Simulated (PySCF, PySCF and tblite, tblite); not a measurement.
# C8H8S: telling isomers apart by computed NMR

Aim: see whether computed shieldings tell isomers of C8H8S apart.

Programs: PySCF 2.14.0 with density-fitted response routines of our own, and tblite 0.8.0. All values are computed, except where a source is named. Atoms count from 0 throughout.

### 1 The starting structure

17 atoms, charge 0, multiplicity 1; geometry from: MMFF94s geometry. This is the first candidate.

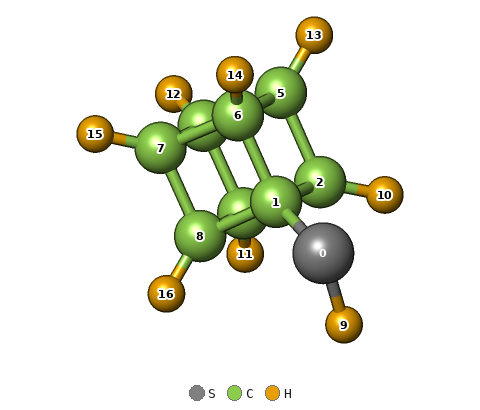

The starting geometry (sulfur grey, carbon green, hydrogen amber), atoms numbered.

### 2 GFN2-xTB relaxation, isomer A, conformer 1

Job settings and geometry (Å):

```
{"job": {"xc": "GFN2-xTB", "basis": "xTB", "kind": "relax"}, "charge": 0, "multiplicity": 1}
S      2.338000     1.263600    -0.915100
C      0.863700     0.524300    -0.384200
C      0.470600    -0.904400    -0.706800
C      0.058300    -1.111200     0.751100
C     -1.360400    -0.620000     0.455500
C     -0.967600    -0.406100    -1.023000
C     -0.520000     1.035900    -0.698900
C     -0.918800     0.823100     0.778800
C      0.503900     0.317600     1.082700
H      3.208400     0.423000    -0.354000
H      1.015700    -1.608600    -1.314400
H      0.297600    -1.995800     1.352100
H     -2.279900    -1.084600     0.796300
H     -1.548200    -0.699100    -1.881900
H     -0.769400     1.915200    -1.283700
H     -1.486900     1.523200     1.389700
H      1.088000     0.616000     1.945900
```

On the command line:

```sh
> OMP_NUM_THREADS=1 python ens_run.py task.json out
```

This one command runs the whole study; its stages follow in the order run.

The program printed:

```text
step      E/eV     max force
  0    -662.41282    1.869
  1    -662.49996    1.170
  2    -662.53349    0.399
  3    -662.53950    0.152
  4    -662.54156    0.079
  5    -662.54218    0.060
  6    -662.54248    0.034
  7    -662.54248    0.034
  8    -662.54256    0.028
  9    -662.54271    0.025
 10    -662.54279    0.025
 11    -662.54292    0.024
 12    -662.54301    0.024
 13    -662.54311    0.022
 14    -662.54319    0.020
 15    -662.54324    0.019
 16    -662.54328    0.018
 17    -662.54333    0.016
 18    -662.54340    0.023
 19    -662.54346    0.021
 20    -662.54351    0.020
 21    -662.54353    0.020
 22    -662.54355    0.015
 23    -662.54357    0.011
 24    -662.54358    0.007
 25    -662.54359    0.009
 26    -662.54360    0.009
 27    -662.54360    0.007
 28    -662.54361    0.005
 29    -662.54361    0.002
```

The energy fell by 0.131 eV, and the atoms moved 0.03 Å (root mean square).

### 3 Shieldings, isomer A, conformer 1: PBE0/pcSseg-1

Job settings and geometry (Å):

```
{"job": {"xc": "PBE0", "basis": "pcSseg-1", "kind": "nmr", "pop": true}, "charge": 0, "multiplicity": 1}
S      2.390499     1.320551    -0.952925
C      0.889397     0.520351    -0.374913
C      0.450001    -0.924792    -0.708521
C      0.051914    -1.129827     0.768322
C     -1.370760    -0.619971     0.452720
C     -0.969280    -0.408271    -1.022834
C     -0.529915     1.033789    -0.693146
C     -0.928914     0.821982     0.782383
C      0.490527     0.310988     1.104847
H      3.213255     0.448647    -0.373028
H      1.013594    -1.623619    -1.314469
H      0.290195    -2.005653     1.359740
H     -2.288845    -1.084390     0.790168
H     -1.559005    -0.696664    -1.884074
H     -0.750370     1.911687    -1.286525
H     -1.486133     1.529893     1.383241
H      1.086842     0.607331     1.959103
```

The program printed:

```text
coarse grid: 15272 points
cycle   1  E = -707.0140136637  dE =  2.068e+00  |g| = 3.324e-01  |ddm| = 4.320e+00
cycle   2  E = -707.0081455769  dE =  5.868e-03  |g| = 4.013e-01  |ddm| = 9.847e-01
cycle   3  E = -707.0467295978  dE = -3.858e-02  |g| = 6.127e-02  |ddm| = 5.185e-01
cycle   4  E = -707.0474235332  dE = -6.939e-04  |g| = 2.462e-02  |ddm| = 9.851e-02
cycle   5  E = -707.0475503172  dE = -1.268e-04  |g| = 7.504e-03  |ddm| = 3.416e-02
cycle   6  E = -707.0475617853  dE = -1.147e-05  |g| = 3.016e-03  |ddm| = 1.142e-02
cycle   7  E = -707.0475639449  dE = -2.160e-06  |g| = 1.949e-04  |ddm| = 3.461e-03
final grid: 144392 points
cycle   8  E = -707.1101132402  dE = -6.258e-05  |g| = 1.030e-02  |ddm| = 9.342e-02
cycle   9  E = -707.1100792668  dE =  3.397e-05  |g| = 1.595e-02  |ddm| = 3.268e-02
cycle  10  E = -707.1101393722  dE = -6.011e-05  |g| = 6.964e-04  |ddm| = 1.908e-02
cycle  11  E = -707.1101394546  dE = -8.249e-08  |g| = 3.393e-04  |ddm| = 1.031e-03
cycle  12  E = -707.1101394822  dE = -2.757e-08  |g| = 5.147e-05  |ddm| = 3.944e-04
cycle  13  E = -707.1101394827  dE = -5.268e-10  |g| = 1.646e-05  |ddm| = 6.631e-05
converged SCF energy = -707.1101394827

GIAO shielding tensors (ppm)
atom      isotropic    diamagn.    paramagn.     s11        s22        s33       span
  0 S      549.774    1053.232    -503.459    379.332    492.837    777.152    397.820
  1 C      127.477     245.708    -118.232    113.703    130.173    138.555     24.852
  2 C      132.798     235.147    -102.348    108.353    130.260    159.782     51.429
  3 C      145.768     238.622     -92.854    122.721    152.970    161.613     38.892
  4 C      140.787     240.620     -99.833    113.991    153.792    154.580     40.589
  5 C      144.883     239.019     -94.136    120.263    154.222    160.162     39.900
  6 C      140.000     234.707     -94.707    113.497    145.576    160.928     47.431
  7 C      144.892     239.015     -94.123    120.277    154.255    160.144     39.867
  8 C      132.805     235.151    -102.346    108.351    130.275    159.788     51.437
  9 H       29.824      28.454       1.370     23.110     27.965     38.395     15.285
 10 H       28.129      30.930      -2.801     26.675     27.826     29.886      3.211
 11 H       27.985      30.337      -2.352     26.243     26.941     30.771      4.528
 12 H       27.768      30.888      -3.120     26.557     26.615     30.132      3.576
 13 H       27.867      30.376      -2.509     26.242     26.715     30.645      4.402
 14 H       27.994      30.490      -2.496     26.159     27.464     30.360      4.201
 15 H       27.868      30.375      -2.507     26.242     26.716     30.645      4.403
 16 H       28.131      30.932      -2.801     26.676     27.830     29.887      3.211
```

It took 28 s on 1 thread of Intel Xeon 6975P-C, shared host.

Key values: HOMO -6.51 eV, LUMO 0.62 eV; dipole 1.78 D.

### 4 Boltzmann average, isomer A: properties at PBE0/pcSseg-1

Job settings and geometry (Å):

```
{"job": {"study": "conf", "smiles": "S[C@]12[C@H]3[C@@H]4C5[C@H]3[C@H]1[C@@H]5[C@@H]42", "search": {"seed": 2458, "n_embed": 150, "ff_keep": 22, "window": 2.5, "nmax": 4, "temps": [250, 298.15, 350], "t_ref": 298.15, "order": 0.001}, "level": {"nmr": {"xc": "PBE0", "basis": "pcSseg-1"}}, "kind": "conf"}, "charge": 0, "multiplicity": 1}
S      2.390499     1.320551    -0.952925
C      0.889397     0.520351    -0.374913
C      0.450001    -0.924792    -0.708521
C      0.051914    -1.129827     0.768322
C     -1.370760    -0.619971     0.452720
C     -0.969280    -0.408271    -1.022834
C     -0.529915     1.033789    -0.693146
C     -0.928914     0.821982     0.782383
C      0.490527     0.310988     1.104847
H      3.213255     0.448647    -0.373028
H      1.013594    -1.623619    -1.314469
H      0.290195    -2.005653     1.359740
H     -2.288845    -1.084390     0.790168
H     -1.559005    -0.696664    -1.884074
H     -0.750370     1.911687    -1.286525
H     -1.486133     1.529893     1.383241
H      1.086842     0.607331     1.959103
```

The program printed:

```text
conformer  sym    E(xTB)   E(DFT)   G(298.15 K)  weight  dipole/D
    1     Cs      0.000    0.000    0.000   1.0000    1.777

mean shielding (ppm) by class
class atoms           250 K   298.15 K      350 K
  0 S  0            549.774    549.774    549.774
  1 C  1            127.477    127.477    127.477
  2 C  2,6,8        135.201    135.201    135.201
  3 C  3,5,7        145.181    145.181    145.181
  4 C  4            140.787    140.787    140.787
  5 H  9             29.823     29.823     29.823
  6 H  10,14,16      28.085     28.085     28.085
  7 H  11,13,15      27.907     27.907     27.907
  8 H  12            27.768     27.768     27.768
```

The search (ETKDG, MMFF94s, GFN2-xTB) embedded 150 structures, kept 1 distinct ones after the force field and 1 after xTB; 1 was carried on (window 2.5 kcal/mol at the search's own energies). Energies: PBE0/pcSseg-1 with D3(BJ).

Conformer by conformer (298 K):

```
no.  group  mirror pair  ΔE xTB  ΔE DFT    ΔG  weight (%)  μ (D)  H9–S0–C1–C2 (°)     A, B, C (GHz)
  1     Cs           no    0.00    0.00  0.00       100.0   1.78              -61  3.41, 1.30, 1.30
```

Energies in kcal/mol. ΔG holds xTB vibrations and rotation, symmetry numbers and mirror pairs.

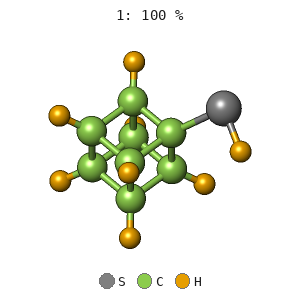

The one conformer.

Shifts against references run at the same level (³³S CS2 504, ¹H TMS 31.72, ¹³C TMS 186.9 ppm of shielding), by class of atoms, at 298 K:

```
        atoms                               environment  average
           C1  fully substituted sp3 carbon bonded to S     59.4
   C2, C6, C8                          sp3 CH in a ring     51.7
           C4                          sp3 CH in a ring     46.1
   C3, C5, C7                          sp3 CH in a ring     41.7
          H12           hydrogen on an sp3 CH in a ring     3.95
H11, H13, H15           hydrogen on an sp3 CH in a ring     3.81
H10, H14, H16           hydrogen on an sp3 CH in a ring     3.63
           H9                hydrogen on a thiol sulfur     1.89
           S0                              thiol sulfur      -46
```

Effective distances for nuclear Overhauser effects, ⟨r⁻⁶⟩^(−1/6) over all pairs of two classes (Å): H11···H12 2.80; H10···H11 2.98; H9···H10 3.34; H10···H12 3.95.

### 5 GFN2-xTB relaxation, isomer B, conformer 1

Job settings and geometry (Å):

```
{"job": {"xc": "GFN2-xTB", "basis": "xTB", "kind": "relax"}, "charge": 0, "multiplicity": 1}
C      2.101300     0.986500    -0.111500
C      2.430500    -0.285100     0.338200
C      1.460700    -1.268800     0.525000
C      0.133900    -0.931900     0.229900
C     -0.215700     0.334200    -0.206700
C      0.758500     1.305700    -0.403400
C     -1.671000     0.500400    -0.540900
C     -2.412800    -0.596100     0.230600
S     -1.266500    -2.005700     0.386300
H      2.865300     1.736900    -0.243600
H      3.471100    -0.526900     0.564700
H      1.711900    -2.260600     0.875000
H      0.500800     2.295700    -0.760600
H     -2.038600     1.484400    -0.247400
H     -1.818900     0.387200    -1.615700
H     -2.675400    -0.254100     1.247000
H     -3.342000    -0.889700    -0.276900
```

The program printed:

```text
step      E/eV     max force
  0    -665.31607    0.978
  1    -665.34472    0.538
  2    -665.35508    0.201
  3    -665.36136    0.159
  4    -665.36386    0.119
  5    -665.36519    0.104
  6    -665.36601    0.090
  7    -665.36684    0.075
  8    -665.36738    0.054
  9    -665.36770    0.037
 10    -665.36770    0.037
 11    -665.36783    0.029
 12    -665.36814    0.025
 13    -665.36820    0.021
 14    -665.36834    0.028
 15    -665.36843    0.025
 16    -665.36851    0.023
 17    -665.36858    0.024
 18    -665.36865    0.019
 19    -665.36869    0.018
 20    -665.36872    0.012
 21    -665.36873    0.010
 22    -665.36874    0.008
 23    -665.36875    0.011
 24    -665.36876    0.013
 25    -665.36878    0.011
 26    -665.36880    0.012
 27    -665.36882    0.010
 28    -665.36884    0.013
 29    -665.36886    0.013
 30    -665.36889    0.012
 31    -665.36891    0.009
 32    -665.36892    0.010
 33    -665.36894    0.010
 34    -665.36895    0.009
 35    -665.36896    0.009
 36    -665.36897    0.007
 37    -665.36898    0.007
 38    -665.36899    0.007
 39    -665.36899    0.009
 40    -665.36901    0.009
 41    -665.36901    0.005
 42    -665.36902    0.007
 43    -665.36903    0.008
 44    -665.36904    0.008
 45    -665.36904    0.006
 46    -665.36905    0.007
 47    -665.36906    0.006
 48    -665.36907    0.006
 49    -665.36907    0.005
 50    -665.36908    0.004
 51    -665.36908    0.004
```

Relaxing gained 0.053 eV and moved the atoms by 0.03 Å on average (rms).

### 6 Shieldings, isomer B, conformer 1: PBE0/pcSseg-1

Job settings and geometry (Å):

```
{"job": {"xc": "PBE0", "basis": "pcSseg-1", "kind": "nmr", "pop": false}, "charge": 0, "multiplicity": 1}
C      2.095270     0.976961    -0.114715
C      2.427026    -0.290872     0.332629
C      1.446698    -1.252602     0.517081
C      0.132725    -0.918788     0.244215
C     -0.212954     0.349354    -0.219008
C      0.774369     1.297903    -0.395398
C     -1.673607     0.513356    -0.526227
C     -2.416325    -0.586982     0.225301
S     -1.250099    -1.988485     0.428491
H      2.866468     1.720387    -0.248838
H      3.457067    -0.535475     0.544741
H      1.694533    -2.241772     0.868652
H      0.514993     2.284353    -0.751502
H     -2.042963     1.498029    -0.236154
H     -1.820643     0.401648    -1.605604
H     -2.703586    -0.264772     1.227270
H     -3.295970    -0.950214    -0.300844
```

The program printed:

```text
coarse grid: 15272 points
cycle   1  E = -707.2078047562  dE =  1.641e+00  |g| = 3.443e-01  |ddm| = 4.250e+00
cycle   2  E = -707.2092013848  dE = -1.397e-03  |g| = 3.529e-01  |ddm| = 9.087e-01
cycle   3  E = -707.2417842210  dE = -3.258e-02  |g| = 6.033e-02  |ddm| = 4.363e-01
cycle   4  E = -707.2425345941  dE = -7.504e-04  |g| = 3.678e-02  |ddm| = 1.259e-01
cycle   5  E = -707.2428844437  dE = -3.498e-04  |g| = 1.102e-02  |ddm| = 5.382e-02
cycle   6  E = -707.2429160270  dE = -3.158e-05  |g| = 2.471e-03  |ddm| = 1.818e-02
cycle   7  E = -707.2429173701  dE = -1.343e-06  |g| = 3.281e-04  |ddm| = 2.631e-03
final grid: 144392 points
cycle   8  E = -707.2994269836  dE = -3.172e-05  |g| = 9.206e-03  |ddm| = 4.892e-02
cycle   9  E = -707.2994119300  dE =  1.505e-05  |g| = 1.188e-02  |ddm| = 2.526e-02
cycle  10  E = -707.2994492410  dE = -3.731e-05  |g| = 9.923e-04  |ddm| = 1.603e-02
cycle  11  E = -707.2994494607  dE = -2.197e-07  |g| = 3.941e-04  |ddm| = 1.590e-03
cycle  12  E = -707.2994495010  dE = -4.026e-08  |g| = 9.656e-05  |ddm| = 4.842e-04
cycle  13  E = -707.2994495033  dE = -2.396e-09  |g| = 2.772e-05  |ddm| = 1.441e-04
cycle  14  E = -707.2994495035  dE = -1.669e-10  |g| = 9.828e-06  |ddm| = 3.957e-05
converged SCF energy = -707.2994495035

GIAO shielding tensors (ppm)
atom      isotropic    diamagn.    paramagn.     s11        s22        s33       span
  0 C       58.341     253.605    -195.264    -47.249     44.983    177.288    224.537
  1 C       54.082     253.773    -199.691    -53.651     39.691    176.207    229.858
  2 C       60.062     248.615    -188.553    -41.241     48.023    173.405    214.645
  3 C       36.406     261.116    -224.710    -48.740     29.197    128.762    177.502
  4 C       43.086     259.530    -216.444    -50.689     39.640    140.309    190.998
  5 C       57.248     249.187    -191.939    -45.368     45.775    171.339    216.707
  6 C      147.581     244.528     -96.947    113.452    160.550    168.741     55.289
  7 C      148.547     250.941    -102.394    108.141    163.871    173.629     65.487
  8 S      438.280    1055.270    -616.990    278.425    317.181    719.234    440.810
  9 H       24.528      29.942      -5.415     21.217     25.493     26.872      5.655
 10 H       24.345      29.440      -5.094     21.006     25.265     26.765      5.759
 11 H       24.283      30.885      -6.601     19.834     24.086     28.930      9.096
 12 H       24.296      31.994      -7.698     20.283     24.137     28.468      8.185
 13 H       28.491      29.475      -0.984     22.982     27.619     34.871     11.890
 14 H       28.256      28.943      -0.687     22.777     27.582     34.408     11.632
 15 H       28.109      29.756      -1.647     21.775     27.065     35.488     13.712
 16 H       28.577      28.729      -0.153     23.483     26.497     35.750     12.267
```

Wall time 25 s (1 thread of Intel Xeon 6975P-C, shared host).

This run: HOMO -5.94 eV, LUMO -0.30 eV; dipole 1.72 D.

### 7 Boltzmann average, isomer B: properties at PBE0/pcSseg-1

Job settings and geometry (Å):

```
{"job": {"study": "conf", "smiles": "c1ccc2c(c1)CCS2", "search": {"seed": 2458, "n_embed": 150, "ff_keep": 22, "window": 2.5, "nmax": 4, "temps": [250, 298.15, 350], "t_ref": 298.15, "order": 0.001}, "level": {"nmr": {"xc": "PBE0", "basis": "pcSseg-1"}}, "kind": "conf"}, "charge": 0, "multiplicity": 1}
C      2.095270     0.976961    -0.114715
C      2.427026    -0.290872     0.332629
C      1.446698    -1.252602     0.517081
C      0.132725    -0.918788     0.244215
C     -0.212954     0.349354    -0.219008
C      0.774369     1.297903    -0.395398
C     -1.673607     0.513356    -0.526227
C     -2.416325    -0.586982     0.225301
S     -1.250099    -1.988485     0.428491
H      2.866468     1.720387    -0.248838
H      3.457067    -0.535475     0.544741
H      1.694533    -2.241772     0.868652
H      0.514993     2.284353    -0.751502
H     -2.042963     1.498029    -0.236154
H     -1.820643     0.401648    -1.605604
H     -2.703586    -0.264772     1.227270
H     -3.295970    -0.950214    -0.300844
```

The program printed:

```text
conformer  sym    E(xTB)   E(DFT)   G(298.15 K)  weight  dipole/D
    1     C1      0.000    0.000    0.000   1.0000    1.724

mean shielding (ppm) by class
class atoms           250 K   298.15 K      350 K
  0 C  0             58.341     58.341     58.341
  1 C  1             54.082     54.082     54.082
  2 C  2             60.062     60.062     60.062
  3 C  3             36.406     36.406     36.406
  4 C  4             43.086     43.086     43.086
  5 C  5             57.248     57.248     57.248
  6 C  6            147.581    147.581    147.581
  7 C  7            148.547    148.547    148.547
  8 S  8             438.28     438.28     438.28
  9 H  9             24.528     24.528     24.528
 10 H  10            24.346     24.346     24.346
 11 H  11            24.284     24.284     24.284
 12 H  12            24.296     24.296     24.296
 13 H  13,14         28.373     28.373     28.373
 14 H  15,16         28.343     28.343     28.343
```

The search (ETKDG, MMFF94s, GFN2-xTB) embedded 150 structures, kept 1 distinct ones after the force field and 1 after xTB; 1 was carried on (window 2.5 kcal/mol at the search's own energies). Energies: PBE0/pcSseg-1 with D3(BJ).

The conformers at 298 K:

```
no.  group  mirror pair  ΔE xTB  ΔE DFT    ΔG  weight (%)  μ (D)     A, B, C (GHz)
  1     C1          yes    0.00    0.00  0.00       100.0   1.72  2.93, 1.26, 0.90
```

Energies in kcal/mol. ΔG holds xTB vibrations and rotation, symmetry numbers and mirror pairs.

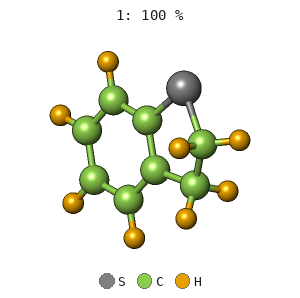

The one conformer.

Shifts against references run at the same level (³³S CS2 504, ¹H TMS 31.72, ¹³C TMS 186.9 ppm of shielding), by class of atoms, at 298 K:

```
   atoms                                 environment  average
      C3              aromatic carbon bearing sulfur    150.5
      C4                 substituted aromatic carbon    143.8
      C1                                 aromatic CH    132.8
      C5                                 aromatic CH    129.7
      C0                                 aromatic CH    128.6
      C2                                 aromatic CH    126.9
      C6                 sp3 CH2 on an aromatic ring     39.3
      C7                         sp3 CH2 bonded to S     38.4
     H11                  hydrogen on an aromatic CH     7.43
     H12                  hydrogen on an aromatic CH     7.42
     H10                  hydrogen on an aromatic CH     7.37
      H9                  hydrogen on an aromatic CH     7.19
H15, H16          hydrogen on an sp3 CH2 bonded to S     3.37
H13, H14  hydrogen on an sp3 CH2 on an aromatic ring     3.34
      S8                              sulfide sulfur       65
```

Effective distances for nuclear Overhauser effects, ⟨r⁻⁶⟩^(−1/6) over all pairs of two classes (Å): H9···H10 2.46; H9···H12 2.47; H10···H11 2.47; H13···H15 2.55; H12···H13 2.88.

(Part 1 of 4 ends here.)
